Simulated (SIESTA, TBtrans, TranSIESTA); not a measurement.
# 5 layers of CaO(001) between Li(100) leads: electron transport, part 4 of 6

How does 5 layers of CaO(001) between Li(100) leads carry current as the voltage rises? The current runs along the third cell vector; the first and last atoms are layers of the leads.

SIESTA 5.4.2, TranSIESTA 5.4.2 and TBtrans 5.4.2; LDA, numerical atomic orbitals (SZP), PseudoDojo norm-conserving files converted to PSML; Green functions with half-infinite leads (the session's first sound run).

So far, transmission at the Fermi level: step 4 (T(E) at 0 V) 0.00118. Also open channels of the lead: step 4 1.23.

**5. Self-consistent junction under bias, case first run, bias 0.1 V**

This step: LDA, numerical atomic orbitals (SZP), PseudoDojo norm-conserving files converted to PSML; open system by non-equilibrium Green functions (TranSIESTA 5.4.2).

The lower lead's level is set to +0.05 eV and the upper one's to -0.05 eV. The run starts from the density of the voltage before, since a large jump in bias often fails to converge.

Input file DEV.fdf:

```
SystemLabel DEV
NumberOfAtoms 23
NumberOfSpecies 3
%block ChemicalSpeciesLabel
  1 3 Li
  2 8 O
  3 20 Ca
%endblock ChemicalSpeciesLabel
LatticeConstant 1.0 Ang
%block LatticeVectors
  3.440000 0.000000 0.000000
  0.000000 3.440000 0.000000
  0.000000 0.000000 34.320000
%endblock LatticeVectors
AtomicCoordinatesFormat Ang
%block AtomicCoordinatesAndAtomicSpecies
  0.000000 0.000000 0.860000 1
  1.720000 1.720000 2.580000 1
  0.000000 0.000000 4.300000 1
  1.720000 1.720000 6.020000 1
  0.000000 0.000000 7.740000 1
  1.720000 1.720000 9.460000 1
  1.720000 1.720000 11.460000 2
  0.000000 0.000000 11.460000 3
  0.000000 0.000000 13.880000 2
  1.720000 1.720000 13.880000 3
  1.720000 1.720000 16.300000 2
  0.000000 0.000000 16.300000 3
  0.000000 0.000000 18.720000 2
  1.720000 1.720000 18.720000 3
  1.720000 1.720000 21.140000 2
  0.000000 0.000000 21.140000 3
  1.720000 1.720000 23.140000 1
  0.000000 0.000000 24.860000 1
  1.720000 1.720000 26.580000 1
  0.000000 0.000000 28.300000 1
  1.720000 1.720000 30.020000 1
  0.000000 0.000000 31.740000 1
  1.720000 1.720000 33.460000 1
%endblock AtomicCoordinatesAndAtomicSpecies
XC.Functional LDA
XC.Authors PW92
PAO.BasisSize SZP
PAO.EnergyShift 0.01 Ry
PAO.SplitNorm 0.15
Mesh.Cutoff 300 Ry
ElectronicTemperature 300 K
Spin non-polarized
MaxSCFIterations 120
SCF.MustConverge true
SCF.DM.Tolerance 0.002
SCF.H.Tolerance 0.03 eV
TS.SCF.DM.Tolerance 0.0001
TS.SCF.H.Tolerance 3.675e-04 Ry
SCF.Mixer.Method Pulay
SCF.Mixer.Weight 0.05
SCF.Mixer.History 4
WriteMullikenPop 1
PAO.Polarization.NonPerturbative true
%block kgrid.MonkhorstPack
  8 0 0 0.0
  0 8 0 0.0
  0 0 2 0.0
%endblock kgrid.MonkhorstPack
%block TS.Elecs
  Left
  Right
%endblock TS.Elecs
%block TS.Elec.Left
  HS ELEC.TSHS
  DM-init bulk
  chemical-potential Left
  semi-inf-direction -A3
  electrode-position 1
  bulk true
  Eta 0.0001 eV
  Out-of-core true
  tbt.Out-of-core false
%endblock TS.Elec.Left
%block TS.Elec.Right
  HS ELEC.TSHS
  DM-init bulk
  chemical-potential Right
  semi-inf-direction +A3
  electrode-position end -1
  bulk true
  Eta 0.0001 eV
  Out-of-core true
  tbt.Out-of-core false
%endblock TS.Elec.Right
%block TS.ChemPots
  Left
  Right
%endblock TS.ChemPots
%block TS.ChemPot.Left
  mu V/2
  contour.eq
    begin
      C-Left
      T-Left
    end
%endblock TS.ChemPot.Left
%block TS.Contour.C-Left
  part circle
  from -70.0 eV + V/2 to -10 kT + V/2
  points 40
  method g-legendre
%endblock TS.Contour.C-Left
%block TS.Contour.T-Left
  part tail
  from prev to inf
  points 10
  method g-fermi
%endblock TS.Contour.T-Left
%block TS.ChemPot.Right
  mu -V/2
  contour.eq
    begin
      C-Right
      T-Right
    end
%endblock TS.ChemPot.Right
%block TS.Contour.C-Right
  part circle
  from -70.0 eV - V/2 to -10 kT - V/2
  points 40
  method g-legendre
%endblock TS.Contour.C-Right
%block TS.Contour.T-Right
  part tail
  from prev to inf
  points 10
  method g-fermi
%endblock TS.Contour.T-Right
TS.Elecs.Neglect.Principal true
TS.Contours.Eq.Pole 2.5 eV
%block TS.Contours.nEq
  neq
%endblock TS.Contours.nEq
%block TS.Contour.nEq.neq
  part line
  from -|V|/2 - 5 kT to |V|/2 + 5 kT
  delta 0.02 eV
  method mid-rule
%endblock TS.Contour.nEq.neq
Diag.ParallelOverK true
SaveElectrostaticPotential true
DM.UseSaveDM true
SolutionMethod transiesta
TS.Voltage 0.1 eV
TS.SCF.dQ.Converge false
TS.Contours.nEq.Eta 0.005 eV
```

Run with:

```
> OMP_NUM_THREADS=1 mpirun -n 4 siesta DEV.fdf > main.scf0.1.out
```

Log:

```text
[set-up: chosen lines alone; mixer, timer, moment and ruler lines and repeats of a warning are left out throughout]
                           *  WELCOME TO SIESTA  *
reinit: Reading from file DEV.fdf
reinit: System Label: DEV
Semicore shell(s) with  2 electrons included in the valence for Li
Semicore shell(s) with  8 electrons included in the valence for Ca
# WARNING: This information might be incomplete!
siesta: System type = bulk
initatomlists: Number of atoms, orbitals, and projectors:     23   150   259
redata: Spin configuration                          = none
redata: Mesh Cutoff                                 =   300.0000 Ry
redata: Max. number of SCF Iter                     =      120
Total number of electrons:   119.000000
siesta: k-grid: Number of k-points = 77
Electrode: Left has very few k-points in the semi-infinite direction, at least 20 is recommended.
ts: Voltage                                         =    0.1000 Volts
ts: Electronic temperature                          =  300.000000 K
ts: Solution method                                 =    BTD
ts:           >> Electrodes <<
ts: >> Left
ts:   Semi-infinite direction for electrode         = negative wrt. E3
ts:   Chemical shift                                =    0.050000 eV
ts:   Electronic temperature                        =  300.000000 K
ts:   Bulk H, S in electrode region                 =    T
ts: >> Right
ts:   Semi-infinite direction for electrode         = positive wrt. E3
ts:   Chemical shift                                =   -0.050000 eV
ts:   Electronic temperature                        =  300.000000 K
ts:   Bulk H, S in electrode region                 =    T
ts:            >> Residual contour <<
ts:    Number of poles                              =   16
ts:    Number of poles                              =   16
ts:          >> Equilibrium contour <<
ts:         >> non-Equilibrium contour <<
 Left principal cell is extending out with 64 elements:
    Atom 4 connects with atom 1
    Orbital 19 connects with orbital 4
    Hamiltonian value: |H(19,1964)|@R=2 =  0.282E-02 eV
    Overlap          :  S(19,1964)|@R=2 = -0.951E-05
 Right principal cell is extending out with 64 elements:
    Atom 1 connects with atom 4
    Orbital 4 connects with orbital 19
    Hamiltonian value: |H(4,2959)|@R=-2 =  0.282E-02 eV
    Overlap          :  S(4,2959)|@R=-2 = -0.951E-05
Attempting to read DM, EDM from TSDE file... Succeeded...
                     *  WELCOME TO TRANSIESTA  *
InitMesh: MESH = 36 x 36 x 360 = 466560
InitMesh: Mesh cutoff (required, used) =   300.000   302.684 Ry
[...]
transiesta: Charge distribution, target =    119.00000
Total charge                  [Q]  :    119.00245
Device                        [D]  :     94.47311
Left                          [E1] :    11.41047
Left                 / device [C1] :     0.52036
Right                         [E2] :    11.41047
Right                / device [C2] :     0.59851
Other                         [O]  :      0.58953
Excess charge                [dQ]  :  2.45182E-03
ts-q:         D        E1        C1        E2        C2         dQ
ts-q:    94.449    11.410     0.552    11.410     0.562 -0.258E-01
[...]
iscf     Eharris(eV)        E_KS(eV)     FreeEng(eV)     dDmax    Ef(eV) dHmax(eV)
ts-scf:    1   -10155.984759   -10157.438750   -10157.438750  0.010877 -6.253730  6.066466
ts-q:   141.638    11.410   -95.091    11.410     0.708 -0.483E+02
ts-scf:    2   118134.323198    34134.098808    34134.098808 24.193934 -6.253730**********
ts-q:    94.669    11.410     0.608    11.410     0.648  0.335E+00
ts-scf:    3   -10671.004664   -10160.990973   -10160.990973 24.186675 -6.253730  6.163516
ts-q:    94.670    11.410     0.605    11.410     0.618  0.303E+00
ts-scf:    4   -10159.456685   -10160.378435   -10160.378435  0.010805 -6.253730  6.154049
ts-q:    94.607    11.410     0.598    11.410     0.596  0.212E+00
ts-scf:    5   -10158.288464   -10159.422787   -10159.422787  0.007618 -6.253730  7.024956
ts-q:    94.621    11.410     0.602    11.410     0.598  0.232E+00
ts-scf:    6   -10159.611099   -10159.506367   -10159.506367  0.002280 -6.253730  7.424605
ts-q:    94.472    11.410     0.435    11.410     0.584 -0.989E-01
ts-scf:    7   -10153.097656   -10157.239585   -10157.239585  0.047835 -6.253730  3.263088
[... cut ...]
ts-q:    94.469    11.410     0.521    11.410     0.597 -0.252E-02
ts-scf:   23   -10158.162797   -10158.171960   -10158.171960  0.000108 -6.253730  0.056594
ts-q:    94.469    11.410     0.521    11.410     0.597 -0.210E-02
ts-scf:   24   -10158.179587   -10158.175611   -10158.175611  0.000036 -6.253730  0.056346
ts-q:    94.466    11.410     0.519    11.410     0.597 -0.717E-02
ts-scf:   25   -10158.066247   -10158.122832   -10158.122832  0.000456 -6.253730  0.140005
ts-q:    94.467    11.410     0.519    11.410     0.598 -0.540E-02
ts-scf:   26   -10158.179841   -10158.150709   -10158.150709  0.000536 -6.253730  0.133059
ts-q:    94.473    11.410     0.523    11.410     0.598  0.494E-02
[... further lines left out ...]
ts-q:    94.473    11.410     0.520    11.410     0.598  0.183E-02
ts-scf:   44   -10158.257963   -10158.258432   -10158.258432  0.000009 -6.253730  0.014831
ts-q:    94.473    11.410     0.520    11.410     0.598  0.178E-02
ts-scf:   45   -10158.257012   -10158.257742   -10158.257742  0.000009 -6.253730  0.014940
ts-q:    94.473    11.410     0.520    11.410     0.598  0.181E-02
ts-scf:   46   -10158.257077   -10158.257396   -10158.257396  0.000035 -6.253730  0.016135
ts-q:    94.473    11.410     0.520    11.410     0.598  0.152E-02
ts-scf:   47   -10158.253405   -10158.255507   -10158.255507  0.000071 -6.253730  0.014558
ts-q:    94.473    11.410     0.520    11.410     0.598  0.200E-02
ts-scf:   48   -10158.268225   -10158.261693   -10158.261693  0.000065 -6.253730  0.006241
ts-q:    94.473    11.410     0.520    11.410     0.598  0.208E-02
ts-scf:   49   -10158.264400   -10158.263016   -10158.263016  0.000108 -6.253730  0.006172
ts-q:    94.473    11.410     0.520    11.410     0.598  0.200E-02
ts-scf:   50   -10158.259557   -10158.261315   -10158.261315  0.000074 -6.253730  0.005800
ts-q:    94.473    11.410     0.520    11.410     0.598  0.209E-02
ts-scf:   51   -10158.266467   -10158.263860   -10158.263860  0.000119 -6.253730  0.005389
ts-q:    94.473    11.410     0.520    11.410     0.598  0.238E-02
ts-scf:   52   -10158.271825   -10158.267738   -10158.267738  0.000061 -6.253730  0.006742
ts-q:    94.473    11.410     0.520    11.410     0.598  0.210E-02
ts-scf:   53   -10158.261743   -10158.264843   -10158.264843  0.000037 -6.253730  0.006430
ts-q:    94.473    11.410     0.520    11.410     0.598  0.224E-02
ts-scf:   54   -10158.268894   -10158.266811   -10158.266811  0.000139 -6.253730  0.005058
ts-q:    94.473    11.410     0.520    11.410     0.598  0.199E-02
ts-scf:   55   -10158.260036   -10158.263521   -10158.263521  0.000079 -6.253730  0.001453
SCF Convergence by DM+H criterion
max |DM_out - DM_in|         :     0.0000790405
max |H_out - H_in|      (eV) :     0.0014530635
     Q(TS) - Q(dev)          :     0.0019869225
SCF cycle converged after 55 iterations
[...]
siesta: E_KS(eV) =           -10024.4079
[...]
Max    0.666710    constrained
[...]
Max    0.666710    constrained
[...]
transiesta: Charge distribution, target =    119.00000
Total charge                  [Q]  :    119.00199
Device                        [D]  :     94.47311
Left                          [E1] :    11.41047
Left                 / device [C1] :     0.52009
Right                         [E2] :    11.41047
Right                / device [C2] :     0.59831
Other                         [O]  :      0.58953
Excess charge                [dQ]  :  1.98692E-03
[...]
siesta: Final energy (eV):
siesta:  Band Struct. =   -3401.899552
siesta:       Kinetic =    5198.709027
siesta:       Hartree =   34298.136863
siesta:         Edftu =       0.000000
siesta:       Eso     =       0.000000
siesta:    Ext. field =       0.000000
siesta:         Exch. =   -1904.528534
siesta:         Corr. =    -216.307739
siesta:     Bulk bias =       0.000000
siesta:   Exch.-corr. =   -2120.836274
siesta:  Ion-electron =  -74873.032706
siesta:       Ion-ion =   27472.615186
siesta:       Ekinion =       0.000000
siesta: D3 dispersion =       0.000000
siesta:         Total =  -10024.407904
ts:         E-dN  =      -0.162097
ts:     Band Stru =   -2509.357586
ts:       Kinetic =    4073.696616
ts:      Ion-elec =  -73881.875912
ts:         Total =  -10158.263521
siesta:         Fermi =      -6.253730
siesta: Atomic forces (eV/Ang):
siesta:      1   -0.000000    0.000000   -0.018001
siesta:      2    0.000000   -0.000001    0.020534
siesta:      3    0.000000   -0.000000   -0.024478
siesta:      4    0.000001   -0.000001   -0.049573
siesta:      5   -0.000000   -0.000000    0.021034
siesta:      6    0.000003   -0.000005    0.179937
siesta:      7   -0.000007    0.000011   -0.214228
siesta:      8    0.000003   -0.000001   -0.666710
siesta:      9    0.000000    0.000002   -0.005608
siesta:     10    0.000002   -0.000010   -0.083148
siesta:     11   -0.000000   -0.000000    0.017204
siesta:     12   -0.000000    0.000004   -0.015920
siesta:     13   -0.000001    0.000000    0.034779
siesta:     14   -0.000000    0.000003    0.052763
siesta:     15    0.000001   -0.000001    0.243504
siesta:     16   -0.000001   -0.000002    0.641697
siesta:     17   -0.000000   -0.000001   -0.186402
siesta:     18    0.000001    0.000000    0.064505
siesta:     19    0.000000    0.000000    0.017532
siesta:     20   -0.000001    0.000001   -0.022204
siesta:     21   -0.000000    0.000001    0.000279
siesta:     22   -0.000000    0.000000    0.000477
siesta:     23    0.000000   -0.000000   -0.007877
siesta: ----------------------------------------
siesta:    Tot   -0.000000    0.000000    0.000093
[...]
WARNING: BASIS_ENTHALPY and BASIS_HARRIS_ENTHALPY files are deprecated. They will be removed in future releases.
[...]
Mulliken Atomic Populations:
Atom #   charge [q] valence [e]  Species
     1     0.000229    2.999771  Li
     2    -0.002516    3.002516  Li
     3     0.007167    2.992833  Li
     4     0.029839    2.970161  Li
     5     0.015350    2.984650  Li
     6    -0.107433    3.107433  Li
     7    -0.614543    6.614543  O
     8     0.709101    9.290899  Ca
     9    -0.635381    6.635381  O
    10     0.616044    9.383956  Ca
    11    -0.631784    6.631784  O
    12     0.592549    9.407451  Ca
    13    -0.635436    6.635436  O
    14     0.615974    9.384026  Ca
    15    -0.614513    6.614513  O
    16     0.709135    9.290865  Ca
    17    -0.107209    3.107209  Li
    18     0.004720    2.995280  Li
    19     0.051111    2.948889  Li
    20    -0.001809    3.001809  Li
    21    -0.001845    3.001845  Li
    22    -0.000609    3.000609  Li
    23    -0.000127    3.000127  Li
--------------------
 Total    -0.001987
[...]
Job completed
Job completed
```

Wall time 3.3 min (4 MPI ranks of Arm Neoverse V1, shared host); peak memory 0.91 GiB.

This step gave:

- excess charge of the open region: 0.00199 e

Electrostatic, planar mean. Table of potential energy less that at 0 V, bias 0.1 V by z:

```
z (Å)  potential energy less that at 0 V, bias 0.1 V (eV)
  0.0                                              0.0500
  2.5                                              0.0505
  5.0                                              0.0511
  7.5                                              0.0500
 10.0                                              0.0490
 12.5                                              0.0325
 15.0                                              0.0111
 17.5                                             -0.0107
 20.0                                             -0.0318
 22.5                                             -0.0486
 25.0                                             -0.0506
 27.5                                             -0.0508
 30.0                                             -0.0507
 32.5                                             -0.0505
```

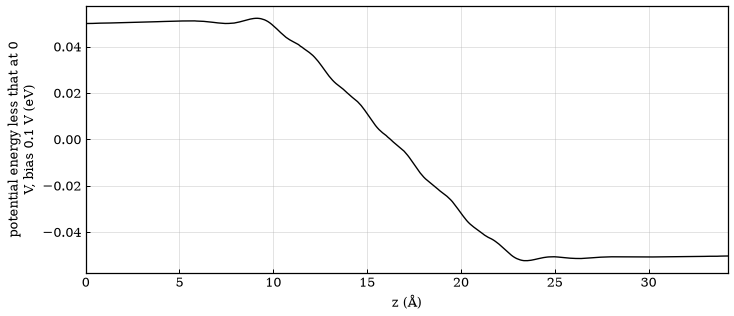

Potential energy less that at 0 V, bias 0.1 V against z.

The open region is not held to a fixed charge; it ends 0.0020 electron over neutrality, which is small. Between means over 1.5 Å inside either lead (below z = 9.5 and above 24.9 Å) the potential energy changes by 103 % of the bias.

**6. Transmission and current under bias, case first run, bias 0.1 V**

This step: LDA, numerical atomic orbitals (SZP), PseudoDojo norm-conserving files converted to PSML; open system by non-equilibrium Green functions (TBtrans 5.4.2).

The transmission is formed anew from the Hamiltonian under bias, and the current is its integral weighted by the difference of the leads' Fermi functions.

Input file TBT.fdf:

```
TS.Voltage 0.1 eV
%block TBT.k
  14 0 0 0.0
  0 14 0 0.0
  0 0 1 0.0
%endblock TBT.k
%block TBT.Contour.line
  from -1.02 eV to 1.02 eV
  delta 0.04 eV
  method mid-rule
%endblock TBT.Contour.line
TBT.T.Bulk true
TBT.DOS.Gf true
TBT.T.Eig 0
TBT.Elecs.Eta 0.0001 eV
%include DEV.fdf
```

Run with:

```
> OMP_NUM_THREADS=1 mpirun -n 4 tbtrans TBT.fdf > main.tbt0.1.out
```

Log:

```text
[set-up: chosen lines alone; mixer, timer, moment and ruler lines and repeats of a warning are left out throughout]
                           *  WELCOME TO TBtrans  *
reinit: Reading from file TBT.fdf
reinit: System Label: DEV
tbt: Number of transport k-points = 100
tbt: Electronic temperature (reference)             =  300.0000 K
tbt: Voltage                                        =    0.1000 Volts
tbt:           >> Electrodes <<
tbt: >> Left
tbt:   Chemical shift                               =    0.050000 eV
tbt:   Electronic temperature                       =  300.000000 K
tbt:   Electrode self-energy imaginary Eta          =  0.1000E-03 eV
tbt: >> Right
tbt:   Chemical shift                               =   -0.050000 eV
tbt:   Electronic temperature                       =  300.000000 K
tbt:   Electrode self-energy imaginary Eta          =  0.1000E-03 eV
ts:              >> TBtrans contour <<
 Left principal cell is extending out with 64 elements:
    Atom 4 connects with atom 1
    Orbital 19 connects with orbital 4
    Hamiltonian value: |H(19,1964)|@R=2 =  0.282E-02 eV
    Overlap          :  S(19,1964)|@R=2 = -0.951E-05
 Right principal cell is extending out with 64 elements:
    Atom 1 connects with atom 4
    Orbital 4 connects with orbital 19
    Hamiltonian value: |H(4,2959)|@R=-2 =  0.282E-02 eV
    Overlap          :  S(4,2959)|@R=-2 = -0.951E-05
Region (15): [A]-device
  [ 5 -- 19 ]
  [ 1 -- 4 ]
  [ 20 -- 23 ]
  [ 16 -- 19 ]
Region (3): [TRI] device region
tbt: [memory] sum of electrode and sparse: 2.169 MB
tbt: Estimated file size of DEV.TBT.nc: 2.984 MB
[...]
Currents (ensure entire Fermi function window):
Left -> Right, V [V] / I [A]: 0.100000     V / 0.463826E-08 A
Left -> Right, V [V] / P [W]: 0.100000     V / -.196149E-09 W
```

Elapsed: 5.7 s, on 4 MPI ranks; peak memory 0.17 GiB.

This step gave:

```yaml
transmission_at_the_fermi_level: 0.001180
current: 9.28e-9 A, both spins
```

One spin; bias 0.1 V. The transmission by energy, zero at the mean Fermi level:

```
energy (eV)  transmission
     -1.000        3.1e-4
     -0.920        3.2e-4
     -0.800        3.5e-4
     -0.720        3.8e-4
     -0.600        4.2e-4
     -0.520        4.6e-4
     -0.400        5.4e-4
     -0.320        6.1e-4
     -0.200        7.6e-4
     -0.120        8.9e-4
      0.000       0.00118
      0.120       0.00163
      0.200       0.00209
      0.320       0.00318
      0.400       0.00437
      0.480       0.00618
      0.600        0.0108
      0.720        0.0187
      0.800        0.0259
      0.880        0.0341
      1.000        0.0442
```

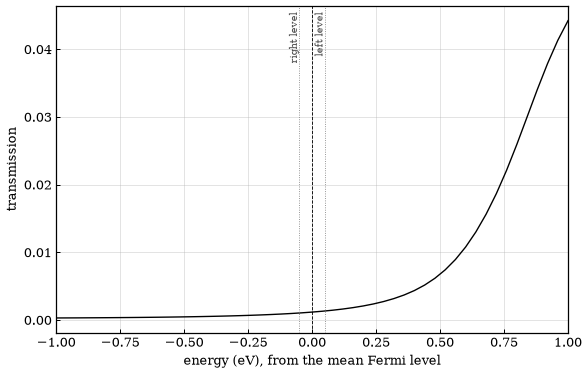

Transmission, plotted against energy.

The current is 9.28 nA for both spins, so I/V is 0.00120 G0. TBtrans prints one spin, half of that. By hand: Landauer's sum over the window from -0.05 to 0.05 eV: T at five even points is 0.00105, 0.00111, 0.00118, 0.00126, 0.00134, Simpson's rule gives a mean of 0.00119, and I ≈ 77.48 µS × 0.00119 × 0.1 V = 9.19 nA, with sharp Fermi edges.

(Continued in part 5 of 6.)

[Logs are printed without paths, hosts, clocks, repeated set-up lines and the standing remarks that a program may print on its own settings, such as how far it seeks lower states.]

[Hosts, paths, dates, database ids (printed as entryN), source tags and the programs' standing remarks are cut or masked in the printed files.]

[The hand estimate by Mott's formula is printed only where it lies within 25 % of the full integral.]
